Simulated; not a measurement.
Single-point calculation of IrSe

System: IrSe (Fm-3m, 2 atoms in the cell).
Method: DFT r2SCAN, scalar-relativistic, plane waves, PAW.

The structure was built on a prototype by a generator; it need not be a known phase.

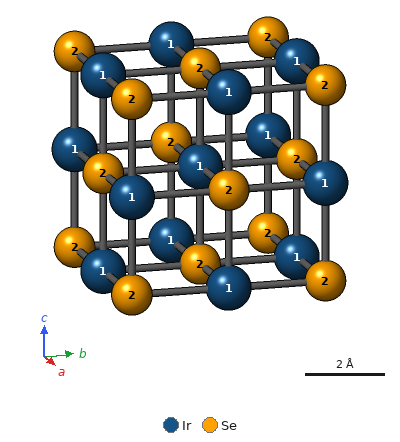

*The input geometry (ball-and-stick view of the cell 4 times as large as that of the calculation, set on its symmetry axes, seen slightly off an axis; atoms are numbered from 1 in the order of the input). An atom can appear more than once, as a periodic image.*

Near neighbours in the periodic cell (some may lie outside the picture): Ir has 6 Se at 2.58 Å; Se has 6 Ir at 2.58 Å.

**Input**
```yaml
crystal:
  lattice:
    - [0.0, 2.5759288615, 2.5759288615]
    - [2.5759288615, 0.0, 2.5759288615]
    - [2.5759288615, 2.5759288615, 0.0]
  atoms:
    - { symbol: Ir, position: [0.5, 0.5, 0.5] }
    - { symbol: Se, position: [0.0, 0.0, 0.0] }
basis:
  ecutwfc: 500
  ecutrho_ratio: 4
kpoints:
  mp_grid: { grid: [12, 12, 12] }
hamiltonian:
  xcs: r2scan
scf:
  occupations: { method: gaussian, width: 0.05 }
  max_iter: 50
output:
  forces: true
  stress: true
```

Run on 2 threads of Arm Neoverse V2, 24 GiB of memory available, shared host.

Launched with:
```bash
dft run input.yaml --threads 2 --pin off --max-ram 2662MiB --backend cpu --events-out ev --progress --plain --runs-dir out
```

**Log**
```
Error: YAML parse error: error: line 15 column 3: unknown field `xcs`, expected one of xc, dispersion, noncollinear_xc, pseudopotentials, hubbard, deformation_potential_offset, integrals
  --> <input>:15:3
   |
13 |   mp_grid: { grid: [12, 12, 12] }
14 | hamiltonian:
15 |   xcs: r2scan
   |   ^ unknown field `xcs`, expected one of xc, dispersion, noncollinear_xc, pseudopotentials, hubbard, deformation_potential_offset, integrals
16 | scf:
17 |   occupations: { method: gaussian, width: 0.05 }
   |
```

**What the run reported**

```csv
quantity,value
outcome,refused by the program
space group (tolerance 0.01 Å),Fm-3m (225)
```

**Diagnosis**

This input holds a deliberate fault: a misspelt key (`hamiltonian.xc`). The program refused the input: “YAML parse error: error: line 15 column 3: unknown field `xcs`, expected one of xc, dispersion, noncollinear_xc, pseudopotentials, hubbard, deformation_potential_offset, integrals --> <input>:15:3 | 13 | mp_grid: { grid: [12, 12, 12] } 14 | hamiltonian: 15 | xcs: r2scan | ^ unknown field `xcs`, expected one of xc, …”

The run behind this (2 atoms in its input) lasted 0.02 s of wall time on 2 threads of Arm Neoverse V2. The machine was shared with other jobs. The program was a development build.
